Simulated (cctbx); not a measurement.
# Structure factors of TiSi₂: free atoms against the crystal

TiSi₂, orthorhombic, space group Fddd (No. 70); a = 4.812 Å, b = 8.286 Å and c = 8.562 Å. Static structure factors of the conventional cell, from a PBE density from GPAW (a 450 eV cutoff and 6 × 6 × 6 k-points), are set against those of free spherical atoms at the same places. The cell and the atoms were relaxed with PBE first. The right panel gives the relative changes of the structure factors for X-rays and for electrons, without the weakest reflections.

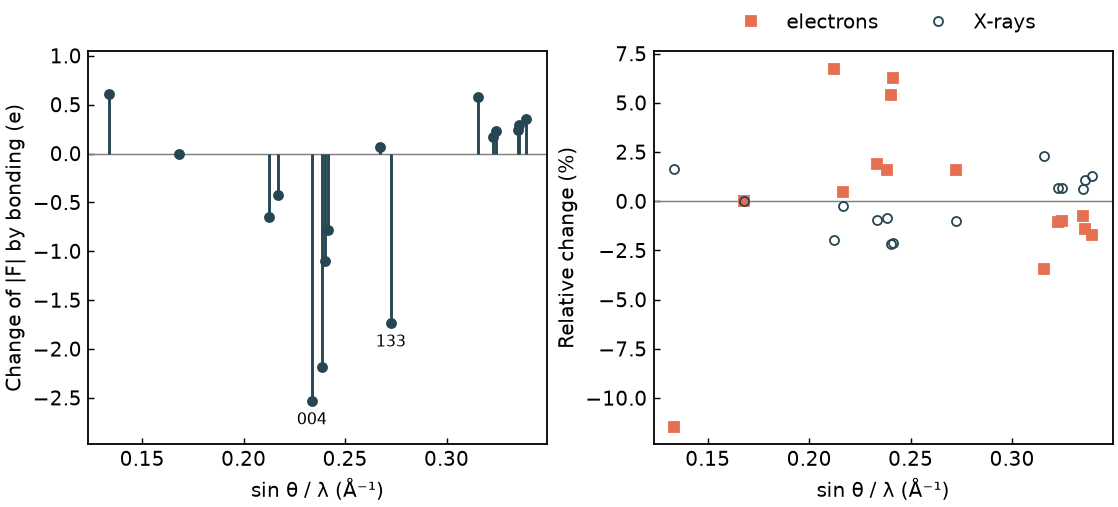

Among the reflections shown the largest change is on 004: |F| goes from 265.71 to 263.18 e, a change of −1.0 %. Electrons feel the nuclei and the electrons together, and at low angles the two nearly cancel, so the same change of density weighs more: for electrons the structure factor of 111 changes by −11.4 %, for X-rays by 1.6 %.

Unless a measurement is named, the values are calculated.

Measured cost of this study's runs, whether or not they are used above (TiSi2), on shared hosts:

| program | run | level | atoms | k-mesh | cutoff | hardware | wall time |
| --- | --- | --- | --- | --- | --- | --- | --- |
| GPAW | SCF and density | PBE | 6 | 6×6×6 | 450 eV | 8 MPI ranks of Arm Neoverse V1 | 14 s |
| cctbx | structure factors | – | – | – | – | 1 thread of Arm Neoverse V1 | 0.43 s |

Each time is that of one step. Some steps read the files of earlier runs, which need not all be listed here.
